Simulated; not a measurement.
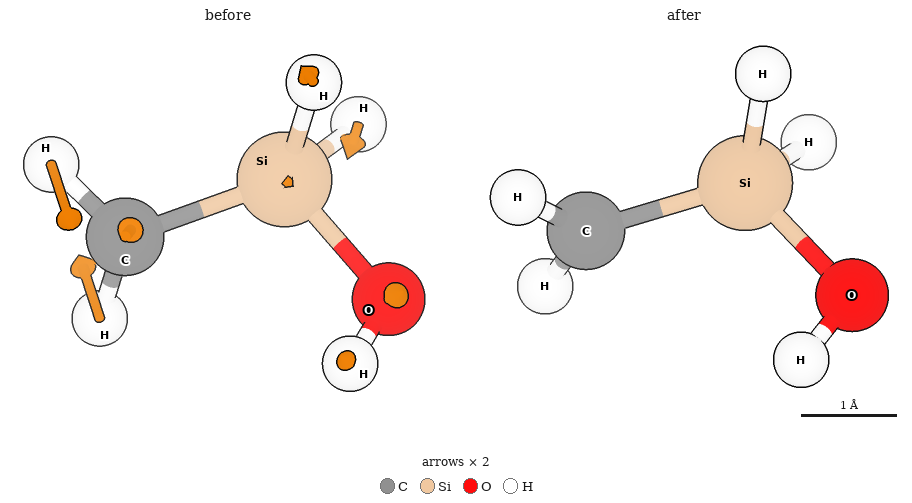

The structure of CH$_{5}$OSi (charge −1) before (left) and after (right) a relaxation, at one scale. The orange arrows give the displacements, 2 times their true length.

Style: ball-and-stick. Shown face on.

These are results of an electronic-structure code, RKS PBE0-D4/def2-TZVPD, not measurements. Set-up: force threshold 0.005 eV/Å; at most 200 steps.

### Describe what moved and what it gained.

Over 11 accepted moves (15 points after the start) the energy falls by 5.41 kcal/mol. Largest force component: 0.6 eV/Å at the start, 0.0048 eV/Å at the end. The line search rejected the trial steps at points 3, 6, 9, 14 of the run, counted from 0. The largest move after the best rigid fit is that of an H atom, 0.71 Å. By element the largest moves are H 0.71 Å, C 0.28 Å, O 0.25 Å, Si 0.06 Å. Near-neighbour distances that change, for instance: C–Si 1.802 → 1.758 Å, C–H 1.103 → 1.088 Å, O–Si 1.698 → 1.710 Å, H–O 0.953 → 0.963 Å. Bond angles that change, for instance: C–Si–H 134.4° → 118.5°, Si–C–H 115.1° → 123.9°, H–C–H 107.5° → 114.8°.

Timing: the PBE0-D4/def2-TZVPD relaxation behind this (8 atoms in its input) took 26 s (wall time) on 2 threads of Intel Xeon 6975P-C. Launch command: `dft run in.yaml --threads 2 --pin off --events-out ev --progress --plain --max-ram 4352MiB`. The host was shared, so the time is rough. The program was a development build.
